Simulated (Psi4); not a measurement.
**SnS (SMILES [S][Sn]) at CCSD(T)/def2-TZVP (core potential)**

Aim: the vertical singlet–triplet gap of SnS at CCSD(T)/def2-TZVP (core potential), from 2 runs. 

Program for the calculation: Psi4 1.11.

1 further run of the same task is left out (it didn't finish).

## (1) The molecule

The species is SnS (2 atoms), meant as a singlet with charge 0. SMILES: `[S][Sn]`. Geometry: the measured bond length.

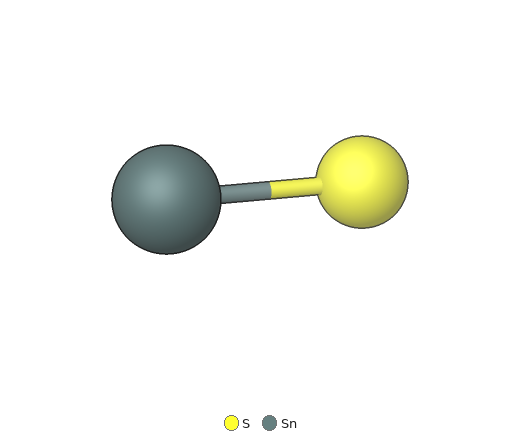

The structure, seen from a chosen angle (sulfur yellow, tin teal).

## (2) A single-point energy at CCSD(T)/def2-TZVP (core potential)

The input, input.dat:

```
memory 1600 MB

molecule geom {
  S      0.00000000     0.00000000     0.00000000
  Sn     0.00000000     0.00000000     4.17445414
  units au
  symmetry c1
  no_reorient
  no_com
}

set globals {
  basis           def2-TZVP
  puream          true
  e_convergence   1e-09
  d_convergence   1e-08
  scf_type        pk
  num_frozen_docc 9
}

energy("ccsd(t)")
```

Run with:

```bash
$ psi4 -n 1 input.dat output.dat
```

output.dat:

```text
Psi4 1.11 release

   => Loading Basis Set <=

    Name: DEF2-TZVP
    Role: ORBITAL
    Keyword: BASIS

    !!!  WARNING: ECP capability is in beta. Please check occupations closely.  !!!

         ---------------------------------------------------------
                                   SCF
                              RHF Reference
                        1 Threads,   1525 MiB Core
         ---------------------------------------------------------

  ==> Geometry <==

    Molecular point group: c1
    Full point group: C_inf_v

    Geometry (in Bohr), charge = 0, multiplicity = 1:

       Center              X                  Y                   Z               Mass
    ------------   -----------------  -----------------  -----------------  -----------------
         S            0.000000000000     0.000000000000     0.000000000000    31.972071174400
         SN           0.000000000000     0.000000000000     4.174454140000   119.902201630000

  Running in c1 symmetry.

  Rotational constants: A = ************  B =      0.02881  C =      0.02881 [cm^-1]
  Rotational constants: A = ************  B =    863.75065  C =    863.75065 [MHz]
  Nuclear repulsion =   84.322401970380739

  Charge       = 0
  Multiplicity = 1
  Electrons    = 38
  Nalpha       = 19
  Nbeta        = 19

  ==> Algorithm <==

  SCF Algorithm Type is PK.
  DIIS enabled.
  MOM disabled.
  Fractional occupation disabled.
  Guess Type is SAD.
  Energy threshold   = 1.00e-09
  Density threshold  = 1.00e-08
  Integral threshold = 1.00e-12

  ==> Primary Basis <==

  Basis Set: DEF2-TZVP
    Blend: DEF2-TZVP
    Number of shells: 29
    Number of basis functions: 87
    Number of Cartesian functions: 101
    Spherical Harmonics?: true
    Max angular momentum: 3

  Core potential: DEF2-TZVP
    Number of shells: 4
    Number of ECP primitives: 18
    Number of ECP core electrons: 28
    Max angular momentum: 3

  ==> Integral Setup <==

  Using in-core PK algorithm.
   Calculation information:
      Number of atoms:                   2
      Number of AO shells:              29
      Number of primitives:             56
      Number of atomic orbitals:       101
      Number of basis functions:        87

      Integral cutoff                 1.00e-12
      Number of threads:                 1

  Performing in-core PK
  Using 14657412 doubles for integral storage.
  We computed 88347 shell quartets total.
  Whereas there are 94830 unique shell quartets.

  ==> DiskJK: Disk-Based J/K Matrices <==

    J tasked:                  Yes
    K tasked:                  Yes
    wK tasked:                  No
    Memory [MiB]:             1144
    Schwarz Cutoff:          1E-12

  Minimum eigenvalue in the overlap matrix is 3.9088413680E-03.
  Reciprocal condition number of the overlap matrix is 9.7188602271E-04.
    Using symmetric orthogonalization.

  ==> Pre-Iterations <==

  SCF Guess: Superposition of Atomic Densities via on-the-fly atomic UHF (no occupation information).

 WARNING: Atomic UHF is not converging! Try casting from a smaller basis or call Rob at CCMST.
   -------------------------
    Irrep   Nso     Nmo
   -------------------------
     A         87      87
   -------------------------
    Total      87      87
   -------------------------

  ==> Iterations <==

                        Total Energy        Delta E     RMS |[F,P]|

   @RHF iter SAD:  -609.35258117813169   -6.09353e+02   0.00000e+00
   @RHF iter   1:  -610.81474503072900   -1.46216e+00   5.71520e-03 ADIIS/DIIS
   @RHF iter   2:  -610.89350926585109   -7.87642e-02   3.56530e-03 ADIIS/DIIS
   @RHF iter   3:  -610.93578580857809   -4.22765e-02   5.88626e-04 ADIIS/DIIS
   @RHF iter   4:  -610.93726982272528   -1.48401e-03   1.70253e-04 ADIIS/DIIS
   @RHF iter   5:  -610.93747058191752   -2.00759e-04   3.94970e-05 DIIS
   @RHF iter   6:  -610.93748253755211   -1.19556e-05   7.92672e-06 DIIS
   @RHF iter   7:  -610.93748317973734   -6.42185e-07   2.91102e-06 DIIS
   @RHF iter   8:  -610.93748328642369   -1.06686e-07   1.03061e-06 DIIS
   @RHF iter   9:  -610.93748331555469   -2.91310e-08   5.14045e-07 DIIS
   @RHF iter  10:  -610.93748332520886   -9.65417e-09   1.84057e-07 DIIS
   @RHF iter  11:  -610.93748332668815   -1.47929e-09   6.03872e-08 DIIS
   @RHF iter  12:  -610.93748332684538   -1.57229e-10   1.96166e-08 DIIS
   @RHF iter  13:  -610.93748332685846   -1.30740e-11   4.31032e-09 DIIS
  Energy and wave function converged.

  ==> Post-Iterations <==

    Orbital Energies [Eh]
    ---------------------

    Doubly Occupied:

       1A    -91.916458     2A     -8.920481     3A     -6.600894
       4A     -6.600092     5A     -6.600092     6A     -5.892447
       7A     -4.082296     8A     -4.082296     9A     -4.072565
      10A     -1.350401    11A     -1.350401    12A     -1.343601
      13A     -1.340306    14A     -1.340306    15A     -0.881376
      16A     -0.543049    17A     -0.354473    18A     -0.349283
      19A     -0.349283

    Virtual:

      20A      0.002861    21A      0.002861    22A      0.097032
      23A      0.171234    24A      0.171234    25A      0.231293
      26A      0.270704    27A      0.270704    28A      0.278527
      29A      0.316956    30A      0.328739    31A      0.328739
      32A      0.472917    33A      0.472917    34A      0.530392
      35A      0.584499    36A      0.584499    37A      0.662983
      38A      0.674528    39A      0.674528    40A      0.871052
      41A      0.871052    42A      0.894133    43A      0.894133
      44A      0.943563    45A      0.943563    46A      0.959555
      47A      1.077057    48A      1.157315    49A      1.157315
      50A      1.167699    51A      1.319949    52A      1.319949
      53A      1.334047    54A      1.334047    55A      1.558584
      56A      1.835424    57A      1.835424    58A      1.893917
      59A      1.893917    60A      1.958444    61A      1.984574
      62A      1.984574    63A      2.024865    64A      2.024865
      65A      2.156602    66A      2.162717    67A      2.162717
      68A      2.359148    69A      2.359148    70A      2.530584
      71A      2.530584    72A      2.553618    73A      2.585519
      74A      2.585519    75A      2.677833    76A      2.677833
      77A      2.995912    78A      3.719735    79A      9.589731
      80A      9.589731    81A      9.873018    82A     19.086968
      83A     36.726291    84A     37.336823    85A     37.336823
      86A     37.639489    87A    113.990581

    Final Occupation by Irrep:
              A
    DOCC [    19 ]
    NA   [    19 ]
    NB   [    19 ]

  @RHF Final Energy:  -610.93748332685846

   => Energetics <=

    Nuclear Repulsion Energy =             84.3224019703807386
    One-Electron Energy =               -1094.5795689387305174
    Two-Electron Energy =                 399.3196836414913946
    Total Energy =                       -610.9374833268584553

Computation Completed

Properties will be evaluated at   0.000000,   0.000000,   0.000000 [a0]

Properties computed using the SCF density matrix

 Multipole Moments:

 ------------------------------------------------------------------------------------
     Multipole            Electronic (a.u.)      Nuclear  (a.u.)        Total (a.u.)
 ------------------------------------------------------------------------------------

 L = 1.  Multiply by 2.5417464519 to convert [e a0] to [Debye]
 Dipole X            :         -0.0000001            0.0000000           -0.0000001
 Dipole Y            :          0.0000000            0.0000000            0.0000000
 Dipole Z            :        -90.1952006           91.8379911            1.6427905
 Magnitude           :                                                    1.6427905

 ------------------------------------------------------------------------------------

	total time  =          7 seconds =       0.12 minutes
 MINTS: Wrapper to libmints.

   Calculation information:
      Number of threads:                 1
      Number of atoms:                   2
      Number of AO shells:              29
      Number of SO shells:              29
      Number of primitives:             56
      Number of atomic orbitals:       101
      Number of basis functions:        87

      Number of irreps:                  1
      Integral cutoff                 1.00e-12
      Number of functions per irrep: [  87 ]

 OEINTS: Overlap, kinetic, potential, dipole, and quadrupole integrals
         stored in file 35.

      Computing two-electron integrals...done
      Computed 1407895 non-zero two-electron integrals.
        Stored in file 33.

	Wfn Parameters:
	--------------------
	Wavefunction         = CCSD_T
	Number of irreps     = 1
	Number of MOs        = 87
	Number of active MOs = 78
	AO-Basis             = NONE
	Semicanonical        = false
	Reference            = RHF
	Print Level          = 1

	IRREP	# MOs	# FZDC	# DOCC	# SOCC	# VIRT	# FZVR
	-----	-----	------	------	------	------	------
	 A	   87	    9	    10	    0	    68	    0
	Transforming integrals...
	IWL integrals will be deleted.
	(OO|OO)...
	Presorting SO-basis two-electron integrals.
	Sorting File: SO Ints (nn|nn) nbuckets = 1
	Constructing frozen core operators
	Starting first half-transformation.
	Sorting half-transformed integrals.
	First half integral transformation complete.
	Starting second half-transformation.
	Two-electron integral transformation complete.
	(OO|OV)...
	Starting second half-transformation.
	Two-electron integral transformation complete.
	(OO|VV)...
	Starting second half-transformation.
	Two-electron integral transformation complete.
	(OV|OO)...
	Starting first half-transformation.
	Sorting half-transformed integrals.
	First half integral transformation complete.
	Starting second half-transformation.
	Two-electron integral transformation complete.
	(OV|OV)...
	Starting second half-transformation.
	Two-electron integral transformation complete.
	(OV|VV)...
	Starting second half-transformation.
	Two-electron integral transformation complete.
	(VV|OO)...
	Starting first half-transformation.
	Sorting half-transformed integrals.
	First half integral transformation complete.
	Starting second half-transformation.
	Two-electron integral transformation complete.
	(VV|OV)...
	Starting second half-transformation.
	Two-electron integral transformation complete.
	(VV|VV)...
	Starting second half-transformation.
	Two-electron integral transformation complete.
	Frozen core energy     =   -596.08995647777272

	Size of irrep 0 of <ab|cd> integrals:     21.381 (MW) /    171.051 (MB)
	Total:                                    21.381 (MW) /    171.051 (MB)

	Size of irrep 0 of <ia|bc> integrals:      3.144 (MW) /     25.155 (MB)
	Total:                                     3.144 (MW) /     25.155 (MB)

	Size of irrep 0 of tijab amplitudes:       0.462 (MW) /      3.699 (MB)
	Total:                                     0.462 (MW) /      3.699 (MB)

	Nuclear Rep. energy          =     84.32240197038074
	SCF energy                   =   -610.93748332685846
	One-electron energy          =   -179.93489733277622
	Two-electron energy          =     80.76496851330953
	Reference energy             =   -610.93748332685868

	total time  =         10 seconds =       0.17 minutes
            **************************
            *                        *
            *        CCENERGY        *
            *                        *
            **************************

    Nuclear Rep. energy (wfn)     =   84.322401970380739
    SCF energy          (wfn)     = -610.937483326858455
    Reference energy    (file100) = -610.937483326858683

    Input parameters:
    -----------------
    Wave function   =     CCSD_T
    Reference wfn   =     RHF
    Brueckner       =     No
    Memory (Mbytes) =     1600.0
    Maxiter         =     50
    R_Convergence   =     1.0e-07
    E_Convergence   =     1.0e-09
    Restart         =     Yes
    DIIS            =     Yes
    AO Basis        =     NONE
    ABCD            =     NEW
    Cache Level     =     2
    Cache Type      =     LOW
    Print Level     =     1
    Num. of threads =     1
    # Amps to Print =     10
    Print MP2 Amps? =     No
    Analyze T2 Amps =     No
    Print Pair Ener =     No
    Local CC        =     No
    SCS-MP2         =     False
    SCSN-MP2        =     False
    SCS-CCSD        =     False

MP2 correlation energy -0.4689886499199757
                Solving CC Amplitude Equations
                ------------------------------
  Iter             Energy              RMS        T1Diag      D1Diag    New D1Diag    D2Diag
  ----     ---------------------    ---------   ----------  ----------  ----------   --------
     0        -0.468988649919976    0.000e+00    0.000000    0.000000    0.000000    0.166861
     1        -0.453030638236991    9.735e-02    0.017769    0.047702    0.047702    0.163702
     2        -0.465563975876692    4.385e-02    0.016230    0.041073    0.041073    0.175052
     3        -0.470442707600125    2.112e-02    0.020473    0.054682    0.054682    0.180230
     4        -0.469887825026390    7.108e-03    0.022298    0.060174    0.060174    0.182061
     5        -0.469892002355001    3.485e-03    0.023384    0.064047    0.064047    0.183016
     6        -0.469939686185824    9.240e-04    0.023596    0.064811    0.064811    0.183095
     7        -0.469917801502531    2.995e-04    0.023641    0.064992    0.064992    0.183097
     8        -0.469921561027054    8.543e-05    0.023653    0.065034    0.065034    0.183107
     9        -0.469922369877007    2.413e-05    0.023653    0.065034    0.065034    0.183105
    10        -0.469921098667790    6.697e-06    0.023653    0.065034    0.065034    0.183105
    11        -0.469921430090108    2.570e-06    0.023653    0.065032    0.065032    0.183106
    12        -0.469921314575808    8.953e-07    0.023653    0.065033    0.065033    0.183106
    13        -0.469921347684075    3.642e-07    0.023653    0.065033    0.065033    0.183106
    14        -0.469921355936095    6.564e-08    0.023653    0.065033    0.065033    0.183106
    15        -0.469921355131910    2.007e-08    0.023653    0.065033    0.065033    0.183106
    16        -0.469921355024512    5.934e-09    0.023653    0.065033    0.065033    0.183106

    Iterations converged.

    Largest TIA Amplitudes:
              8   0        -0.0588718511
              9   1        -0.0588718431
              6   2         0.0277022800
              6   8        -0.0231024247
              8   4        -0.0208721595
              9   3        -0.0208721586
              7   8         0.0150118480
              7   2        -0.0131278406
              9  19         0.0121783156
              8  18         0.0121783128

    Largest TIjAb Amplitudes:
      9   9   1   1        -0.0682803536
      8   8   0   0        -0.0682803290
      8   9   0   1        -0.0445143235
      9   8   1   0        -0.0445143235
      7   7   0   0        -0.0370687505
      7   7   1   1        -0.0370687501
      6   6   0   0        -0.0335722770
      6   6   1   1        -0.0335722746
      7   7   5   5        -0.0300589399
      8   8  15  15        -0.0286812177

    SCF energy       (wfn)                    = -610.937483326858455
    Reference energy (file100)                = -610.937483326858683

    Opposite-spin MP2 correlation energy      =   -0.320101331328841
    Same-spin MP2 correlation energy          =   -0.148887318591134
    Singles MP2 correlation energy            =   -0.000000000000000
    MP2 correlation energy                    =   -0.468988649919976
      * MP2 total energy                      = -611.406471976778676

    Opposite-spin CCSD correlation energy     =   -0.335416242951631
    Same-spin CCSD correlation energy         =   -0.134505112072880
    Singles CCSD correlation energy           =    0.000000000000000
    CCSD correlation energy                   =   -0.469921355024512
      * CCSD total energy                     = -611.407404681883236

            **************************
            *                        *
            *        CCTRIPLES       *
            *                        *
            **************************

    Wave function   =    CCSD_T
    Reference wfn   =      RHF

    Nuclear Rep. energy (wfn)                =   84.322401970380739
    SCF energy          (wfn)                = -610.937483326858455
    Reference energy    (file100)            = -610.937483326858683
    CCSD energy         (file100)            =   -0.469921355024512
    Total CCSD energy   (file100)            = -611.407404681883236

    Number of ijk index combinations:              220
    Approx. words needed per explicit thread:         1257728
    Number of threads for explicit ijk threading:    1

    MKL num_threads set to 1 for explicit threading.

    (T) energy                                =   -0.023020278357558
      * CCSD(T) total energy                  = -611.430424960240771

    Psi4 run time: 0:01:25.37
```

Wall time 90 s (1 thread of Intel Xeon at 2.50GHz (Skylake/Cascade Lake), shared host); peak memory 0.55 GiB.

(Part 1 of 2 ends here.)
